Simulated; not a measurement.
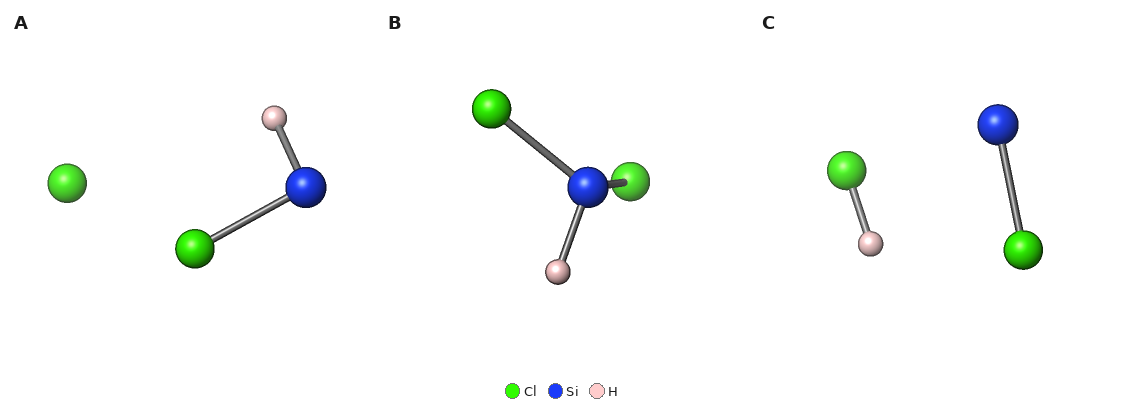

3 stationary structures of one formula. The species is neutral and a spin doublet. Geometries: PBE0-D4/def2-TZVP. Electronic energies: PBE0-D4/def2-TZVPP, without zero-point energy. No frequency run is at hand to confirm each as a minimum.

Rank them by energy, lowest first.

B is lowest (Cs); C lies 199.4 kJ/mol above it (Cs), A lies 327.7 kJ/mol above it (Cs).

Time and hardware: 3 timed runs behind this (PBE0-D4/def2-TZVPP; inputs of 4 atoms) needed 3 to 7 s of wall time each, on 2 threads of Arm Neoverse V2. The hosts were shared, and the program was a development build.
